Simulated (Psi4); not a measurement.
Single-point calculation of GeH₂Cl₂O (part 1 of 2)

The run: single-point calculation of GeH₂Cl₂O. Method and program: PBE0/def2-TZVP, UKS, dispersion D4 (Psi4 1.11).

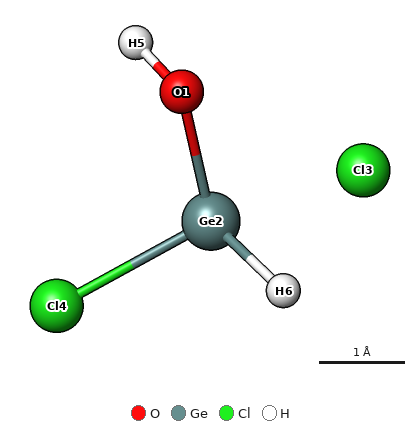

**Figure 1.** The input geometry (ball-and-stick view, seen at a tilt; atoms are numbered from 1 in the order of the input). Sticks mark near contacts. Bond lengths as drawn: Cl–Ge 2.14 Å, Ge–H 1.52 Å, Ge–O 1.75 Å and H–O 0.96 Å.

### Input file (job.py)
```python
import psi4

psi4.set_memory(1600000000)
psi4.set_num_threads(1)
psi4.set_output_file('run.log', False)

m = psi4.geometry("""
O     -1.772163     1.862055    -0.648441
Ge    -1.676563     0.422255     0.344659
Cl     1.948500    -0.862600     0.421700
Cl    -2.863563    -1.129545    -0.521641
H     -1.484763     1.723055    -1.555241
H     -2.165163     0.775955     1.741459
symmetry c1
""")

psi4.set_options({
    'reference': 'uks',
    'guess_mix': True,
})

psi4.set_options({'reference': 'uhf', 'stability_analysis': 'follow', 'max_attempts': 5})
psi4.energy('scf/def2-TZVP')
psi4.set_options({'reference': 'uks', 'stability_analysis': 'none', 'guess': 'read', 'guess_mix': False})

e, wfn = psi4.energy('pbe0-d4/def2-TZVP', molecule=m, return_wfn=True)
print(f'pbe0-d4/def2-TZVP energy: {e:.10f} Eh')
```

Machine: 1 thread of AMD EPYC (Zen 3), 32 GiB of memory available, shared host.

Run as:
```bash
python job.py
```

### What the program printed
```
h
    h
    h

    -----------------------------------------------------------------------

    Memory:     1.5 GiB
    Threads:    1
                ecpint, einsums, f̶o̶r̶t̶e̶, gauxc, gcp, g̶d̶m̶a̶, geometric, g̶p̶u̶_̶d̶f̶c̶c̶,
                i̶n̶t̶e̶g̶r̶a̶t̶o̶r̶x̶x̶, i̶p̶i̶, libefp, m̶d̶i̶, m̶p̶2̶d̶, m̶r̶c̶c̶, ooo,
                o̶p̶e̶n̶f̶e̶r̶m̶i̶o̶n̶p̶s̶i̶4̶, pcmsolver, p̶s̶i̶4̶f̶o̶c̶k̶c̶i̶, p̶s̶i̶x̶a̶s̶,
                p̶y̶e̶i̶n̶s̶u̶m̶s̶, r̶e̶s̶p̶, s̶i̶m̶i̶n̶t̶, s̶n̶s̶m̶p̶2̶,
                v̶2̶r̶d̶m̶_̶c̶a̶s̶s̶c̶f̶

   => Loading Basis Set <=

    Name: DEF2-TZVP
    Role: ORBITAL
    Keyword: BASIS

         ---------------------------------------------------------
                                   SCF
                              UHF Reference
                        1 Threads,   1525 MiB Core
         ---------------------------------------------------------

  ==> Geometry <==

    Molecular point group: c1
    Full point group: C1

    Geometry (in Angstrom), charge = 0, multiplicity = 1:

       Center              X                  Y                   Z               Mass
    ------------   -----------------  -----------------  -----------------  -----------------
         O           -0.611003188795     1.900032905146    -0.721331183977    15.994914619570
         GE          -0.515403188795     0.460232905146     0.271768816023    73.921177761000
         CL           3.109659811205    -0.824622094854     0.348809816023    34.968852682000
         CL          -1.702403188795    -1.091567094854    -0.594531183977    34.968852682000
         H           -0.323603188795     1.761032905146    -1.628131183977     1.007825032230
         H           -1.004003188795     0.813932905146     1.668568816023     1.007825032230

  Running in c1 symmetry.

  Rotational constants: A =      0.10755  B =      0.03289  C =      0.02718 [cm^-1]
  Rotational constants: A =   3224.29022  B =    986.04798  C =    814.86006 [MHz]
  Nuclear repulsion =  389.909006577763989

  Charge       = 0
  Multiplicity = 1
  Electrons    = 76
  Nalpha       = 38
  Nbeta        = 38

  ==> Algorithm <==

  SCF Algorithm Type is DF.
  DIIS enabled.
  MOM disabled.
  Fractional occupation disabled.
  Guess Type is SAD.
  Energy threshold   = 1.00e-06
  Density threshold  = 1.00e-06
  Integral threshold = 1.00e-12

  ==> Primary Basis <==

  Basis Set: DEF2-TZVP
    Blend: DEF2-TZVP
    Number of shells: 61
    Number of basis functions: 165
    Number of Cartesian functions: 187
    Spherical Harmonics?: true
    Max angular momentum: 3

   => Loading Basis Set <=

    Name: (DEF2-TZVP AUX)
    Role: JKFIT
    Keyword: DF_BASIS_SCF

  ==> Integral Setup <==

  DFHelper Memory: AOs need 0.121 GiB; user supplied 1.118 GiB.
  SCF_SUBTYPE=INCORE selected. In-core MEM_DF algorithm will be used.
  Using in-core AOs.

  ==> MemDFJK: Density-Fitted J/K Matrices <==

    J tasked:                   Yes
    K tasked:                   Yes
    wK tasked:                   No
    Memory [MiB]:              1144
    Algorithm:                 Core
    Schwarz Cutoff:           1E-12
    Mask sparsity (%):      13.4068
    Fitting Condition:        1E-10

   => Auxiliary Basis Set <=

  Basis Set: (DEF2-TZVP AUX)
    Blend: DEF2-UNIVERSAL-JKFIT
    Number of shells: 173
    Number of basis functions: 635
    Number of Cartesian functions: 814
    Spherical Harmonics?: true
    Max angular momentum: 5

  Minimum eigenvalue in the overlap matrix is 3.8941238796E-03.
  Reciprocal condition number of the overlap matrix is 7.5072570329E-04.
    Using symmetric orthogonalization.

  ==> Pre-Iterations <==

  SCF Guess: Superposition of Atomic Densities via on-the-fly atomic UHF (no occupation information).

   -------------------------
    Irrep   Nso     Nmo
   -------------------------
     A        165     165
   -------------------------
    Total     165     165
   -------------------------

  ==> Iterations <==

                           Total Energy        Delta E     RMS |[F,P]|

   @DF-UHF iter SAD: -3065.71711077008285   -3.06572e+03   0.00000e+00
  Mixing beta HOMO/LUMO orbitals (38,39)
   @DF-UHF iter   1: -3069.26809335567805   -3.55098e+00   1.59368e-02 DIIS/ADIIS
   @DF-UHF iter   2: -3069.64655764037843   -3.78464e-01   1.32243e-02 DIIS/ADIIS
   @DF-UHF iter   3: -3070.09274016688505   -4.46183e-01   8.49109e-03 DIIS/ADIIS
   @DF-UHF iter   4: -3070.39218356091851   -2.99443e-01   4.37444e-04 DIIS/ADIIS
   @DF-UHF iter   5: -3070.40151389271887   -9.33033e-03   2.69037e-04 DIIS/ADIIS
   @DF-UHF iter   6: -3070.40526349591119   -3.74960e-03   1.60446e-04 DIIS/ADIIS
   @DF-UHF iter   7: -3070.40914658317388   -3.88309e-03   1.48444e-04 DIIS/ADIIS
   @DF-UHF iter   8: -3070.41201365540655   -2.86707e-03   1.64649e-04 DIIS/ADIIS
   @DF-UHF iter   9: -3070.40842135032744    3.59231e-03   1.23678e-04 DIIS/ADIIS
   @DF-UHF iter  10: -3070.40753929857192    8.82052e-04   7.38144e-05 DIIS
   @DF-UHF iter  11: -3070.40843324648586   -8.93948e-04   5.43939e-05 DIIS
   @DF-UHF iter  12: -3070.40920447721010   -7.71231e-04   4.05810e-05 DIIS
   @DF-UHF iter  13: -3070.40935328475462   -1.48808e-04   3.04892e-05 DIIS
   @DF-UHF iter  14: -3070.40948754446208   -1.34260e-04   3.09504e-05 DIIS
   @DF-UHF iter  15: -3070.40950697837843   -1.94339e-05   1.53656e-05 DIIS
   @DF-UHF iter  16: -3070.40951722646605   -1.02481e-05   1.24725e-05 DIIS
   @DF-UHF iter  17: -3070.40953718625451   -1.99598e-05   1.09609e-05 DIIS
   @DF-UHF iter  18: -3070.40954799334622   -1.08071e-05   2.02597e-06 DIIS
   @DF-UHF iter  19: -3070.40954905865419   -1.06531e-06   1.19990e-06 DIIS
   @DF-UHF iter  20: -3070.40954916353212   -1.04878e-07   7.42098e-07 DIIS
  Energy and wave function converged.

    Negative totally symmetric eigenvalue detected: -0.100900
    Wavefunction unstable!
    Lowest UHF->UHF stability eigenvalues:
       A -0.100900

    Rotating orbitals by 0.5 * pi / 2 radians along unstable eigenvector.
    Running SCF again with the rotated orbitals.
   @DF-UHF iter  21: -3070.20589789840960   -3.07021e+03   2.32668e-03 DIIS/ADIIS
   @DF-UHF iter  22: -3070.42147531823321   -2.15577e-01   1.37724e-03 DIIS/ADIIS
   @DF-UHF iter  23: -3070.45475854661890   -3.32832e-02   3.76992e-04 DIIS/ADIIS
   @DF-UHF iter  24: -3070.46006341714246   -5.30487e-03   1.65798e-04 DIIS/ADIIS
   @DF-UHF iter  25: -3070.46094653171031   -8.83115e-04   8.22351e-05 DIIS
   @DF-UHF iter  26: -3070.46123855109681   -2.92019e-04   3.65759e-05 DIIS
   @DF-UHF iter  27: -3070.46136687308535   -1.28322e-04   1.15503e-05 DIIS
   @DF-UHF iter  28: -3070.46137950697721   -1.26339e-05   4.68320e-06 DIIS
   @DF-UHF iter  29: -3070.46138085737493   -1.35040e-06   2.11417e-06 DIIS
   @DF-UHF iter  30: -3070.46138114302312   -2.85648e-07   1.13194e-06 DIIS
   @DF-UHF iter  31: -3070.46138122307775   -8.00546e-08   8.57845e-07 DIIS
    Wavefunction stable under totally symmetric rotations.
    Lowest totally symmetric eigenvalue: 0.005171
    Lowest UHF->UHF stability eigenvalues:
       A 0.005171

    Stability analysis over.

  ==> Post-Iterations <==

   @Spin Contamination Metric:   9.599971277E-01
   @S^2 Expected:                0.000000000E+00
   @S^2 Observed:                9.599971277E-01
   @S   Expected:                0.000000000E+00
   @S   Observed:                0.000000000E+00

    Orbital Energies [Eh]
    ---------------------

    Alpha Occupied:

       1A   -405.294104     2A   -104.872642     3A   -104.834028
       4A    -52.198584     5A    -46.287907     6A    -46.285748
       7A    -46.284888     8A    -20.581793     9A    -10.598576
      10A    -10.563261    11A     -8.065066    12A     -8.065065
      13A     -8.045812    14A     -8.031503    15A     -8.028628
      16A     -8.028405    17A     -7.246168    18A     -5.224962
      19A     -5.219615    20A     -5.217529    21A     -1.700378
      22A     -1.697205    23A     -1.694411    24A     -1.691805
      25A     -1.690899    26A     -1.349929    27A     -1.100118
      28A     -1.014249    29A     -0.765673    30A     -0.654213
      31A     -0.577720    32A     -0.560761    33A     -0.522658
      34A     -0.483135    35A     -0.478679    36A     -0.478387
      37A     -0.471813    38A     -0.351884

    Alpha Virtual:

      39A     -0.037139    40A      0.109900    41A      0.126418
      42A      0.165896    43A      0.181011    44A      0.271433
      45A      0.314223    46A      0.322465    47A      0.336101
      48A      0.360453    49A      0.400310    50A      0.412779
      51A      0.457209    52A      0.473344    53A      0.494685
      54A      0.508615    55A      0.517424    56A      0.531461
      57A      0.549967    58A      0.565662    59A      0.584320
      60A      0.618892    61A      0.621218    62A      0.622542
      63A      0.637013    64A      0.653288    65A      0.663899
      66A      0.683207    67A      0.685132    68A      0.712373
      69A      0.719104    70A      0.747868    71A      0.785819
      72A      0.822730    73A      0.827091    74A      0.858431
      75A      0.994339    76A      1.063858    77A      1.083874
      78A      1.144266    79A      1.157258    80A      1.192939
      81A      1.225765    82A      1.263484    83A      1.276241
      84A      1.337036    85A      1.369155    86A      1.416025
      87A      1.471254    88A      1.582983    89A      1.615945
      90A      1.798674    91A      1.951521    92A      2.043514
      93A      2.065853    94A      2.066936    95A      2.067070
      96A      2.067380    97A      2.085479    98A      2.096331
      99A      2.122754   100A      2.137248   101A      2.155154
     102A      2.178408   103A      2.209194   104A      2.237325
     105A      2.271993   106A      2.387523   107A      2.389322
     108A      2.391008   109A      2.391183   110A      2.391392
     111A      2.392794   112A      2.394833   113A      2.394834
     114A      2.405168   115A      2.408989   116A      2.443226
     117A      2.471374   118A      2.488850   119A      2.510696
     120A      2.511676   121A      2.530840   122A      2.554784
     123A      2.559057   124A      2.563101   125A      2.577594
     126A      2.648368   127A      2.700636   128A      2.761831
     129A      2.822895   130A      2.927539   131A      2.959552
     132A      2.997289   133A      3.091889   134A      3.109703
     135A      3.149327   136A      3.202123   137A      3.233476
     138A      3.339896   139A      3.759196   140A      4.174782
     141A      4.321339   142A      4.942521   143A      5.270854
     144A      5.565734   145A      5.585931   146A      5.654714
     147A      5.671885   148A      5.840261   149A      5.917422
     150A      6.245922   151A      6.678117   152A      6.862457
     153A      7.025742   154A      7.036882   155A      7.417313
     156A      7.485373   157A     11.420134   158A     11.421677
     159A     11.456100   160A     11.487664   161A     11.496032
     162A     11.771120   163A     24.498628   164A     25.737224
     165A     45.099165

    Beta Occupied:

       1A   -405.291867     2A   -104.884654     3A   -104.832687
       4A    -52.196969     5A    -46.285487     6A    -46.284507
       7A    -46.284054     8A    -20.577112     9A    -10.609548
      10A    -10.561930    11A     -8.094950    12A     -8.071231
      13A     -8.071226    14A     -8.028415    15A     -8.027724
      16A     -8.025964    17A     -7.240670    18A     -5.219196
      19A     -5.217328    20A     -5.212968    21A     -1.698863
      22A     -1.694955    23A     -1.690710    24A     -1.689674
      25A     -1.688305    26A     -1.336389    27A     -1.132000
      28A     -1.089971    29A     -0.743915    30A     -0.630293
      31A     -0.576433    32A     -0.555973    33A     -0.534891
      34A     -0.501011    35A     -0.499641    36A     -0.498928
      37A     -0.472283    38A     -0.467162

    Beta Virtual:

      39A      0.025595    40A      0.123281    41A      0.143569
      42A      0.177522    43A      0.201673    44A      0.286133
      45A      0.327147    46A      0.335565    47A      0.349779
      48A      0.365185    49A      0.404546    50A      0.433439
      51A      0.467000    52A      0.475657    53A      0.491847
      54A      0.501937    55A      0.508797    56A      0.519188
      57A      0.545325    58A      0.552607    59A      0.571839
      60A      0.578234    61A      0.592077    62A      0.610038
      63A      0.617675    64A      0.618653    65A      0.645296
      66A      0.648871    67A      0.680247    68A      0.716925
      69A      0.726794    70A      0.755407    71A      0.786644
      72A      0.827857    73A      0.835356    74A      0.852452
      75A      0.997636    76A      1.081247    77A      1.096597
      78A      1.163898    79A      1.177999    80A      1.213648
      81A      1.238151    82A      1.277613    83A      1.292984
      84A      1.348408    85A      1.391691    86A      1.428513
      87A      1.481818    88A      1.594387    89A      1.620725
      90A      1.801905    91A      1.954262    92A      2.032769
      93A      2.034852    94A      2.048344    95A      2.063938
      96A      2.064136    97A      2.067937    98A      2.093009
      99A      2.122992   100A      2.139195   101A      2.160392
     102A      2.183551   103A      2.213754   104A      2.241609
     105A      2.276484   106A      2.332344   107A      2.336246
     108A      2.336754   109A      2.356649   110A      2.356666
     111A      2.392141   112A      2.394086   113A      2.394086
     114A      2.407355   115A      2.411599   116A      2.446614
     117A      2.474127   118A      2.491158   119A      2.501694
     120A      2.505245   121A      2.509931   122A      2.533585
     123A      2.560295   124A      2.560764   125A      2.565335
     126A      2.654663   127A      2.707146   128A      2.769317
     129A      2.830755   130A      2.937422   131A      2.966919
     132A      3.005714   133A      3.099226   134A      3.116743
     135A      3.155330   136A      3.210228   137A      3.240222
     138A      3.345183   139A      3.765436   140A      4.176805
     141A      4.346861   142A      4.945713   143A      5.274160
     144A      5.569692   145A      5.590149   146A      5.659137
     147A      5.676699   148A      5.842587   149A      5.920884
     150A      6.251467   151A      6.682304   152A      6.869257
     153A      7.033100   154A      7.045505   155A      7.423010
     156A      7.489096   157A     11.411391   158A     11.414953
     159A     11.416349   160A     11.489967   161A     11.496594
     162A     11.773782   163A     24.482850   164A     25.738977
     165A     45.101685

    Final Occupation by Irrep:
              A
    DOCC [    38 ]
    SOCC [     0 ]
    NA   [    38 ]
    NB   [    38 ]

  @DF-UHF Final Energy: -3070.46138122307775

   => Energetics <=

    Nuclear Repulsion Energy =            389.9090065777639893
    One-Electron Energy =               -5047.9631263953506277
    Two-Electron Energy =                1587.5927385945092283
    Total Energy =                      -3070.4613812230777512

  UHF NO Occupations:
  HONO-2 :   36  A 1.9984359
  HONO-1 :   37  A 1.9958304
  HONO-0 :   38  A 1.2346778
  LUNO+0 :   39  A 0.7653222
  LUNO+1 :   40  A 0.0041696
  LUNO+2 :   41  A 0.0015641
  LUNO+3 :   42  A 0.0006189

Computation Completed

Properties will be evaluated at   0.000000,   0.000000,   0.000000 [a0]

Properties computed using the SCF density matrix

 Multipole Moments:

 ------------------------------------------------------------------------------------
     Multipole            Electronic (a.u.)      Nuclear  (a.u.)        Total (a.u.)
 ------------------------------------------------------------------------------------
```

Cost: the Psi4 run behind this (6 atoms in its input) needed 40 s of wall time on one thread of AMD EPYC 7R43 (Zen 3). The machine was shared, so the time is rough.
